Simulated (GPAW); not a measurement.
**Near-edge structure at the C K edge of Nb4C3 (Pm-3m)**

What does one-electron theory with a core hole give for the C K edge of Nb4C3 (Pm-3m)?

Calculated with GPAW 26.7.0; X-ray absorption from dipole matrix elements to empty bands, plane-wave PAW LDA.

## Step 1: The starting structure

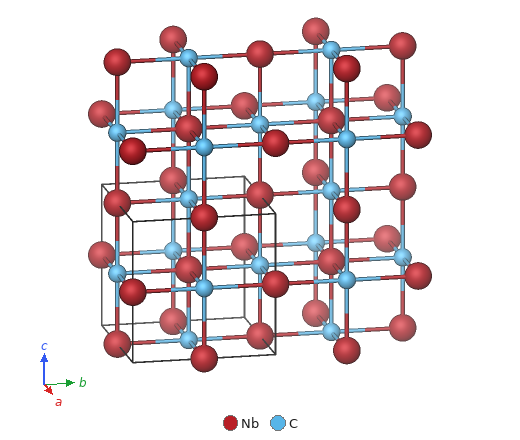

The cell as given, slightly off an axis (niobium red, carbon blue). 1×2×2 cells are drawn. Some periodic images of atoms are drawn too.

Coordinates:

```cif
data_structure
_symmetry_space_group_name_H-M 'P 1'
_symmetry_Int_Tables_number 1
_cell_length_a 4.4708
_cell_length_b 4.4708
_cell_length_c 4.4708
_cell_angle_alpha 90.000
_cell_angle_beta 90.000
_cell_angle_gamma 90.000
_cell_volume 89.36
loop_
_atom_site_label
_atom_site_type_symbol
_atom_site_fract_x
_atom_site_fract_y
_atom_site_fract_z
_atom_site_occupancy
Nb1 Nb 0.50000 0.50000 0.50000 1
Nb2 Nb 0.50000 0.00000 0.00000 1
Nb3 Nb 0.00000 0.00000 0.50000 1
Nb4 Nb 0.00000 0.50000 0.00000 1
C5 C 0.00000 0.50000 0.50000 1
C6 C 0.50000 0.50000 0.00000 1
C7 C 0.50000 0.00000 0.50000 1
```

## Step 2: Ground state of the crystal

A plain self-consistent run shows whether there is a gap, which decides the set-up of the core-hole run.

scf.py

```python
import numpy as np
from ase import Atoms
from ase.parallel import parprint, paropen
from gpaw import GPAW, PW, FermiDirac, Mixer, MixerDif, setup_paths
from gpaw.test import gen
setup_paths.insert(0, '.')
gen('C', name='nch1s', xcname='LDA', corehole=(1, 0, 0), write_xml=True)
from gpaw.mpi import world
world.barrier()

atoms = Atoms('Nb4C3',
    cell=[[4.470766, 0, 0],
     [0, 4.470766, 0],
     [0, 0, 4.470766]],
    scaled_positions=[[0.5, 0.5, 0.5],
     [0.5, 0, 0],
     [0, 0, 0.5],
     [0, 0.5, 0],
     [0, 0.5, 0.5],
     [0.5, 0.5, 0],
     [0.5, 0, 0.5]],
    pbc=True)
atoms.calc = calc = GPAW(legacy_gpaw=True, mode=PW(430), xc='LDA', setups={4: 'nch1s'},
    kpts={'size': (6, 6, 6), 'gamma': True}, occupations=FermiDirac(0.05),
    charge=0, mixer=Mixer(0.1, 5, 50), maxiter=150,
    convergence={'density': 0.0001}, txt='scf.txt')
energy = atoms.get_potential_energy() + calc.get_reference_energy()
ef = calc.get_fermi_level()
out = dict(energy=energy, fermi=ef, forces=atoms.get_forces().tolist())
parprint(f'all-electron energy {energy:.4f} eV, Fermi level {ef:.4f} eV')
ev = np.array([[calc.get_eigenvalues(k, s) for k in range(len(calc.get_ibz_k_points()))] for s in range(calc.get_number_of_spins())])
out['homo'], out['lumo'], out['counts'] = ev[ev < ef].max(), ev[ev > ef].min(), sorted(set((ev < ef).sum((0, 2)).tolist()))
out['filled'] = (ev[:, 0] < ef).sum(1).tolist()
import json
with paropen('out.json', 'w') as f:
    json.dump(out, f)
```

On the command line:

```console
> OMP_NUM_THREADS=1 mpirun -n 4 gpaw python scf.py
```

Numbers of over 12 decimals in the logs are rounded to 6 here.

Log:

```text
Input parameters:
  convergence: {density: 0.0001}
  kpts: {gamma: True,
         size: (6, 6, 6)}
  maxiter: 150
  mixer: {backend: pulay,
          beta: 0.1,
          method: separate,
          nmaxold: 5,
          weight: 50}
  mode: {ecut: 430.0,
         name: pw}
  occupations: {fixmagmom: False,
                name: fermi-dirac,
                width: 0.05}
  setups: {4: nch1s}

Initialize ...

[... PAW data sets ...]

Reference energy: -418238.527856  # eV

Spin-paired calculation

[... convergence settings ...]
Symmetries present (total): 16
  [... symmetry matrices ...]

216 k-points: 6 x 6 x 6 Monkhorst-Pack grid + [1/12,1/12,1/12]
40 k-points in the irreducible part of the Brillouin zone
       k-points in crystal coordinates                weights
   0:     0.00000000    0.00000000    0.00000000          1/216
   1:     0.00000000    0.16666667    0.00000000          4/216
   2:     0.00000000    0.16666667    0.16666667          4/216
   3:     0.00000000    0.33333333    0.00000000          4/216
   4:     0.00000000    0.33333333    0.16666667          8/216
   5:     0.00000000    0.33333333    0.33333333          4/216
   6:     0.00000000    0.50000000    0.00000000          2/216
   7:     0.00000000    0.50000000    0.16666667          4/216
   8:     0.00000000    0.50000000    0.33333333          4/216
   9:     0.00000000    0.50000000    0.50000000          1/216
          ...
  39:     0.50000000    0.50000000    0.50000000          1/216

Wave functions: Plane wave expansion
  Cutoff energy: 430.000 eV
  Number of coefficients (min, max): 1772, 1856
  Pulay-stress correction: 0.000000 eV/Ang^3 (de/decut=0.000000)
  Using FFTW library
  Wavefunction extrapolation:
    Improved wavefunction reuse through dual PAW basis

Occupation numbers: Fermi-Dirac:
  width: 0.0500  # eV

Eigensolver
   Davidson(niter=2)

Densities:
  Coarse grid: 24*24*24 grid
  Fine grid: 48*48*48 grid
  Total Charge: 0.000000

Density mixing:
  Method: separate
  Backend: pulay
  Linear mixing parameter: 0.1
  old densities: 5
  Width of damping distribution: 1.1
  Damping of long wavelength oscillations: 50

[... Hamiltonian set-up ...]
Number of atoms: 7
Number of atomic orbitals: 64
Number of bands in calculation: 43
Number of valence electrons: 64
Bands to converge: occupied

... initialized

Initializing position-dependent things.

Density initialized from atomic densities
Creating initial wave functions:
  43 bands from LCAO basis set

Positions:
   0 Nb     2.235383    2.235383    2.235383    ( 0.0000,  0.0000,  0.0000)
   1 Nb     2.235383    0.000000    0.000000    ( 0.0000,  0.0000,  0.0000)
   2 Nb     0.000000    0.000000    2.235383    ( 0.0000,  0.0000,  0.0000)
   3 Nb     0.000000    2.235383    0.000000    ( 0.0000,  0.0000,  0.0000)
   4 C      0.000000    2.235383    2.235383    ( 0.0000,  0.0000,  0.0000)
   5 C      2.235383    2.235383    0.000000    ( 0.0000,  0.0000,  0.0000)
   6 C      2.235383    0.000000    2.235383    ( 0.0000,  0.0000,  0.0000)

Unit cell:
           periodic     x           y           z      points  spacing
  1. axis:    yes    4.470766    0.000000    0.000000    24     0.1863
  2. axis:    yes    0.000000    4.470766    0.000000    24     0.1863
  3. axis:    yes    0.000000    0.000000    4.470766    24     0.1863

  Lengths:   4.470766   4.470766   4.470766
  Angles:   90.000000  90.000000  90.000000

Effective grid spacing dv^(1/3) = 0.1863

iter:   1   -91.905996
iter:   2   -84.989661   -0.50  -0.89
iter:   3   -79.711313   +0.21  -1.01
iter:   4   -79.702191   -1.63  -1.41
iter:   5   -79.573196   -1.82  -1.44
iter:   6   -79.924316   -0.66  -1.63
iter:   7   -79.466840   -2.15  -1.72
iter:   8   -79.518394   -2.90  -2.08
iter:   9   -79.413469   -1.56  -2.06
iter:  10   -79.412175   -2.84  -2.70
iter:  11   -79.412059c  -3.76  -2.83
iter:  12   -79.411755c  -4.71  -2.83
iter:  13   -79.411649c  -5.61  -2.85
iter:  14   -79.410998c  -4.42  -2.85
iter:  15   -79.411171c  -5.71  -2.99
iter:  16   -79.410554c  -4.07  -2.98
iter:  17   -79.410401c  -4.71  -3.26
iter:  18   -79.410405c  -4.78  -3.43
iter:  19   -79.410324c  -4.78  -3.49
iter:  20   -79.410325c  -5.81  -4.17c
iter:  21   -79.410327c  -6.05  -4.28c
iter:  22   -79.410328c  -6.64  -4.17c
iter:  23   -79.410329c  -6.79  -4.59c
iter:  24   -79.410331c  -7.52c -4.93c

Converged after 24 iterations.

Dipole moment: (-0.000000, -0.000000, -0.000000) |e|*Ang

Energy contributions relative to reference atoms: (reference = -418238.527856)

Kinetic:         +4.496486
Potential:      -29.059569
External:        +0.000000
XC:             -54.357924
Entropy (-ST):   -0.038775
Local:           -0.469936
SIC:             +0.000000
--------------------------
Free energy:    -79.429718
Extrapolated:   -79.410331

Showing only first 2 kpts
 Kpt  Band  Eigenvalues  Occupancy
  0    30     10.98310    1.99999
  0    31     10.98310    1.99999
  0    32     11.29377    1.99538
  0    33     11.29377    1.99538

  1    30     10.72057    2.00000
  1    31     10.96745    1.99999
  1    32     10.96745    1.99999
  1    33     12.00216    0.00061

Fermi level: 11.59720

No gap
No difference between direct/indirect transitions

Forces in eV/Ang:
  0 Nb   -0.00000    0.00000    0.00000
  1 Nb    0.00000   -0.00000    0.00000
  2 Nb    0.00000    0.00000    0.00000
  3 Nb    0.00000    0.00000    0.00000
  4 C     0.00000    0.00000    0.00000
  5 C     0.00000    0.00000    0.00000
  6 C     0.00000    0.00000    0.00000
Scalar-relativistic atomic LDA calculation for C (Carbon, Z=6)
Core hole in 1s state (1s occupation: 2.0)
300 radial gridpoints.
|------------------------------------------------|
|------------------------------------------------|
[... the atom generator's iteration count ...]

Energy contributions:
-------------------------
Kinetic:      +37.233774
XC:            -4.729621
Potential:    -69.944456
-------------------------
Total:        -37.440303

state      eigenvalue         ekin         rmax
-----------------------------------------------
1s^2.0 :    -9.951671    15.733548        0.175
2s^2.0 :    -0.501207     1.649369        1.216
2p^2.0 :    -0.198967     1.233970        1.191
-----------------------------------------------
(units: Bohr and Hartree)

Generating PAW setup
Kinetic energy of the core from tauc = 31.481335
Cutoffs:
rc(s)=1.200
rc(p)=1.200
rc(d)=1.200
rc(vbar)=1.080
rc(comp)=1.200
rc(nct)=1.200

Kinetic energy of the core states: 31.467096
Charge: 0.0
Core electrons: 2.0
Valence electrons: 4.0
Pseudo-core charge: 0.032813
Shape function alpha=6.944
Pseudo-electron charge 4.032078
state    eigenvalue         norm
--------------------------------
2s(2) :    -0.501207     1.045313
*s    :     0.498793
2p(2) :    -0.198967     0.954320
*p    :     0.801033
*d    :     0.000000
--------------------------------

Diagonalizing with gridspacing h=0.050

state   all-electron     PAW
-------------------------------
2s:      -0.501207    -0.501829
2p:      -0.198967    -0.199729
*d:                    0.045938
*f:                    0.074849
-------------------------------
all-electron energy -418317.9382 eV, Fermi level 11.5972 eV
```

Run time: 28 s. Hardware: 4 MPI ranks of Arm Neoverse V2, shared host; peak memory 0.22 GiB.

The mesh shows no gap, so the system is treated as a metal and the core electron is put at the Fermi level (neutral cell).

## Step 3: Spectrum without a core hole, C atom 5

This cheap baseline ignores the attraction of the hole: it shows the absorber's empty states as they are in the ground state. The data set with a hole of occupation 0 only carries the core orbital.

The absorber has 6 Nb at 2.24 Å (octahedral, site symmetry 4/mmm).

xas.py

```python
import numpy as np
from ase import Atoms
from ase.parallel import parprint, paropen
from gpaw import GPAW, PW, FermiDirac, Mixer, MixerDif, setup_paths
from gpaw.test import gen
setup_paths.insert(0, '.')
gen('C', name='nch1s', xcname='LDA', corehole=(1, 0, 0), write_xml=True)
from gpaw.mpi import world
world.barrier()

atoms = Atoms('Nb4C3',
    cell=[[4.470766, 0, 0],
     [0, 4.470766, 0],
     [0, 0, 4.470766]],
    scaled_positions=[[0.5, 0.5, 0.5],
     [0.5, 0, 0],
     [0, 0, 0.5],
     [0, 0.5, 0],
     [0, 0.5, 0.5],
     [0.5, 0.5, 0],
     [0.5, 0, 0.5]],
    pbc=True)
atoms.calc = calc = GPAW(legacy_gpaw=True, mode=PW(430), xc='LDA', setups={4: 'nch1s'},
    kpts={'size': (8, 8, 8), 'gamma': True}, occupations=FermiDirac(0.1),
    charge=0, mixer=Mixer(0.1, 5, 50), maxiter=150,
    convergence={'density': 0.0001}, txt='scf.txt')
energy = atoms.get_potential_energy() + calc.get_reference_energy()
ef = calc.get_fermi_level()
out = dict(energy=energy, fermi=ef, forces=atoms.get_forces().tolist())
parprint(f'all-electron energy {energy:.4f} eV, Fermi level {ef:.4f} eV')
ev = np.array([[calc.get_eigenvalues(k, s) for k in range(len(calc.get_ibz_k_points()))] for s in range(calc.get_number_of_spins())])
out['homo'], out['lumo'], out['counts'] = ev[ev < ef].max(), ev[ev > ef].min(), sorted(set((ev < ef).sum((0, 2)).tolist()))
out['filled'] = (ev[:, 0] < ef).sum(1).tolist()

from ase.units import Ha
from gpaw.xas import dipole_matrix_elements
nb = int(calc.get_number_of_electrons() / 2) + 76
top, nb = nb, nb + 8 + nb // 12
nscf = calc.fixed_density(kpts={'size': (7, 7, 7), 'gamma': True}, nbands=nb,
    convergence={'bands': top, 'eigenstates': 1e-5}, maxiter=60, txt='nscf.txt')
cell = atoms.cell.array
ops = [cell.T @ U.T @ np.linalg.inv(cell.T) for U in nscf.wfs.kd.symmetry.op_scc]
E = np.arange(-25, 34, 0.1)
fwhm = np.interp(E, [4, 25], [0.9, 3.5])
Y, X, zero, highest = 0, 0, 1e9, 1e9
for spin in range(nscf.get_number_of_spins()):
    wfs = nscf.wfs
    A = dipole_matrix_elements(wfs.setups[4])
    eps = np.zeros((wfs.kd.nibzkpts, nb))
    d = np.zeros((3, A.shape[1], wfs.kd.nibzkpts, nb), complex)
    for kpt in wfs.kpt_u:
        if kpt.s == spin and 4 in kpt.P_ani:
            eps[kpt.k] = kpt.eps_n * Ha
            d[:, :, kpt.k] = (kpt.weight * wfs.nspins / 2) ** 0.5 * np.inner(A, kpt.P_ani[4])
    world.sum(eps)
    world.sum(d)
    T = np.einsum('amkn,bmkn->abkn', d, d.conj()).real
    T = sum(np.einsum('ai,ijkn,bj->abkn', R, T, R) for R in ops) / len(ops)
    empty = eps > ef
    zero, highest = min(zero, eps[empty].min()), min(highest, eps[:, top - 1].min())
    lines = [(eps, T, empty)] if spin == 0 else lines + [(eps, T, empty)]
for eps, T, empty in lines:
    f = np.einsum('aakn->akn', T).reshape(3, -1)
    x = eps.ravel() - zero
    w = np.interp(x, E, fwhm) / 2.35482
    g = np.exp(-0.5 * ((E[:, None] - x) / w) ** 2) / (w * (2 * np.pi) ** 0.5)
    Y = Y + (f * empty.ravel()) @ g.T
    X = X + (f * ~empty.ravel()) @ g.T
out.update(E=E.round(2).tolist(), xas=Y.tolist(), xes=X.tolist(), zero=zero, valid=highest - zero, nk=len(eps), nb=nb)
for i in range(0, len(E), 10):
    parprint(f'{E[i]:7.2f}', *(f'{v:10.3e}' for v in Y[:, i]))
import json
with paropen('out.json', 'w') as f:
    json.dump(out, f)
```

On the command line:

```console
> OMP_NUM_THREADS=1 mpirun -n 4 gpaw python xas.py
```

Log:

```text
Input parameters:
  convergence: {density: 0.0001}
  kpts: {gamma: True,
         size: (8, 8, 8)}
  maxiter: 150
  mixer: {backend: pulay,
          beta: 0.1,
          method: separate,
          nmaxold: 5,
          weight: 50}
  mode: {ecut: 430.0,
         name: pw}
  occupations: {fixmagmom: False,
                name: fermi-dirac,
                width: 0.1}
  setups: {4: nch1s}

Initialize ...

[...]
*p    :     0.801033
*d    :     0.000000
--------------------------------

Diagonalizing with gridspacing h=0.050

state   all-electron     PAW
-------------------------------
2s:      -0.501207    -0.501829
2p:      -0.198967    -0.199729
*d:                    0.045938
*f:                    0.074849
-------------------------------
all-electron energy -418317.9242 eV, Fermi level 11.5795 eV
[...]
32.00  2.673e-04  2.667e-04  2.667e-04
  33.00  2.118e-04  2.241e-04  2.241e-04
[key lines of the parts left out:]
Converged after 26 iterations.
Dipole moment: (-0.000000, -0.000000, -0.000000) |e|*Ang
Free energy:    -79.472468
Fermi level: 11.57947
```

Wall time 96 s (4 MPI ranks); peak memory 0.34 GiB.

The C K spectrum, C atom 5, no core hole (energy from the lowest empty level; intensity scaled to a mean of 1 over the first 20 eV):

| E (eV) | intensity |
| --- | --- |
| -2.0 | 0.00 |
| -0.5 | 0.10 |
| 1.0 | 0.75 |
| 2.5 | 0.97 |
| 4.0 | 1.64 |
| 5.5 | 0.77 |
| 7.0 | 1.09 |
| 8.5 | 1.43 |
| 10.0 | 1.11 |
| 11.5 | 0.83 |
| 13.0 | 1.36 |
| 14.5 | 1.42 |
| 16.0 | 0.86 |
| 17.5 | 0.54 |
| 19.0 | 0.35 |
| 20.5 | 0.27 |
| 22.0 | 0.32 |
| 23.5 | 0.44 |
| 25.0 | 0.57 |
| 26.5 | 0.65 |
| 28.0 | 0.78 |
| 29.5 | 1.00 |
| 31.0 | 1.04 |

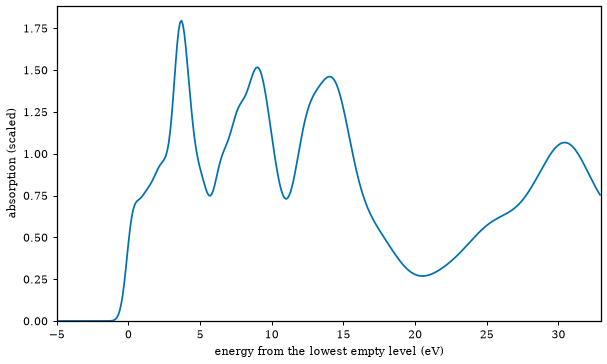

The C K edge, C atom 5, no core hole: main maxima at 3.7, 9.0 and 14.0 eV.

Main maxima below 24 eV (height): 3.7 eV (1.80), 9.0 eV (1.52) and 14.0 eV (1.46). A K edge sees empty p states; the first features are C p mixed into the empty d states of the Nb neighbours, and the broad ones above probably into the cations' higher empty bands.

The same matrix elements for filled bands give the C K emission of C atom 5 (ground-state approximation; energy from the lowest empty level, largest value 1):

| E (eV) | emission |
| --- | --- |
| -24.0 | 0.00 |
| -22.5 | 0.00 |
| -21.0 | 0.00 |
| -19.5 | 0.00 |
| -18.0 | 0.00 |
| -16.5 | 0.00 |
| -15.0 | 0.00 |
| -13.5 | 0.00 |
| -12.0 | 0.00 |
| -10.5 | 0.01 |
| -9.0 | 0.00 |
| -7.5 | 0.00 |
| -6.0 | 0.21 |
| -4.5 | 0.70 |
| -3.0 | 0.43 |
| -1.5 | 0.15 |
| 0.0 | 0.12 |
| 1.5 | 0.00 |
| 3.0 | 0.00 |

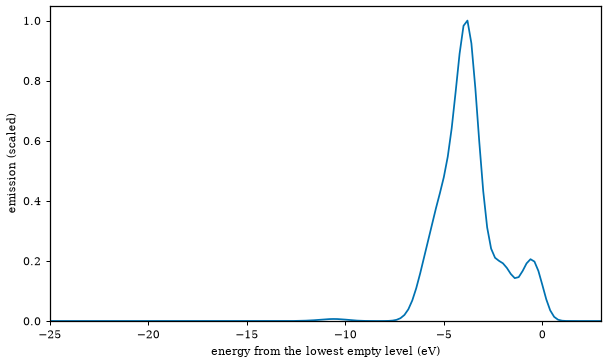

X-ray emission from the filled bands.

Emission maxima: -3.8 eV (1.00) and -0.6 eV (0.21).

## Step 4: Supercell without a hole, the energy reference

The photon energy needs a difference of total energies, so the cell and mesh of the coming hole run are first run without a hole.

scf.py: that of step 2 with these lines changed.

```diff
@@ -10,16 +10,37 @@
 
-atoms = Atoms('Nb4C3',
-    cell=[[4.470766, 0, 0],
-     [0, 4.470766, 0],
-     [0, 0, 4.470766]],
-    scaled_positions=[[0.5, 0.5, 0.5],
-     [0.5, 0, 0],
+atoms = Atoms('Nb16C12',
+    cell=[[4.470766, 4.470766, 4.470766],
+     [-4.470766, 4.470766, -4.470766],
+     [-4.470766, -4.470766, 4.470766]],
+    scaled_positions=[[0.5, 0, 0],
+     [0.5, 0.5, 0.5],
      [0, 0, 0.5],
      [0, 0.5, 0],
-     [0, 0.5, 0.5],
-     [0.5, 0.5, 0],
-     [0.5, 0, 0.5]],
+     [0, 0.75, 0.75],
+     [0, 0.25, 0.25],
+     [0.5, 0.75, 0.25],
+     [0.5, 0.25, 0.75],
+     [0.25, 0, 0.25],
+     [0.25, 0.5, 0.75],
+     [0.75, 0, 0.75],
+     [0.75, 0.5, 0.25],
+     [0.25, 0.25, 0],
+     [0.25, 0.75, 0.5],
+     [0.75, 0.25, 0.5],
+     [0.75, 0.75, 0],
+     [0.5, 0.25, 0.25],
+     [0.5, 0.75, 0.75],
+     [0, 0.25, 0.75],
+     [0, 0.75, 0.25],
+     [0.25, 0, 0.75],
+     [0.25, 0.5, 0.25],
+     [0.75, 0, 0.25],
+     [0.75, 0.5, 0.75],
+     [0.25, 0.75, 0],
+     [0.25, 0.25, 0.5],
+     [0.75, 0.75, 0.5],
+     [0.75, 0.25, 0]],
     pbc=True)
-atoms.calc = calc = GPAW(legacy_gpaw=True, mode=PW(430), xc='LDA', setups={4: 'nch1s'},
-    kpts={'size': (6, 6, 6), 'gamma': True}, occupations=FermiDirac(0.05),
+atoms.calc = calc = GPAW(legacy_gpaw=True, mode=PW(430), xc='LDA', setups={16: 'nch1s'},
+    kpts={'size': (4, 4, 4), 'gamma': True}, occupations=FermiDirac(0.1),
     charge=0, mixer=Mixer(0.1, 5, 50), maxiter=150,
```

On the command line:

```console
> OMP_NUM_THREADS=1 mpirun -n 4 gpaw python scf.py
```

Log:

```text
Input parameters:
  convergence: {density: 0.0001}
  kpts: {gamma: True,
         size: (4, 4, 4)}
  maxiter: 150
  mixer: {backend: pulay,
          beta: 0.1,
          method: separate,
          nmaxold: 5,
          weight: 50}
  mode: {ecut: 430.0,
         name: pw}
  occupations: {fixmagmom: False,
                name: fermi-dirac,
                width: 0.1}
  setups: {16: nch1s}

Initialize ...

[...]
2s(2) :    -0.501207     1.045313
*s    :     0.498793
2p(2) :    -0.198967     0.954320
*p    :     0.801033
*d    :     0.000000
--------------------------------

Diagonalizing with gridspacing h=0.050

state   all-electron     PAW
-------------------------------
2s:      -0.501207    -0.501829
2p:      -0.198967    -0.199729
*d:                    0.045938
*f:                    0.074849
-------------------------------
all-electron energy -1673271.6833 eV, Fermi level 11.5812 eV
[key lines of the parts left out:]
Converged after 22 iterations.
Dipole moment: (-0.000000, -0.000000, -0.000000) |e|*Ang
Free energy:   -317.879682
Fermi level: 11.58119
```

It took 5.8 min on 4 MPI ranks; peak memory 0.65 GiB.

Reference energy: -1673271.683 eV with the cores included.

(Continued in part 2 of 3.)

[Banner, clock and machine lines of the logs are left out without a mark of their own.]

[Logs are printed without paths, hosts, clocks, repeated set-up lines and the standing remarks that a program may print on its own settings, such as how far it seeks lower states.]

[Hosts, paths, dates, database ids (printed as entryN), source tags and the programs' standing remarks are cut or masked in the printed files.]

[Lists of maxima count a maximum above −3 eV only where it reaches 4 % of the highest in the window and stands out from its surroundings by 2 % of it (1.5 % where it reaches 55 %); shoulders and weaker maxima are passed over, and of the rest the first, up to two pre-edge ones and the few strongest are named.]
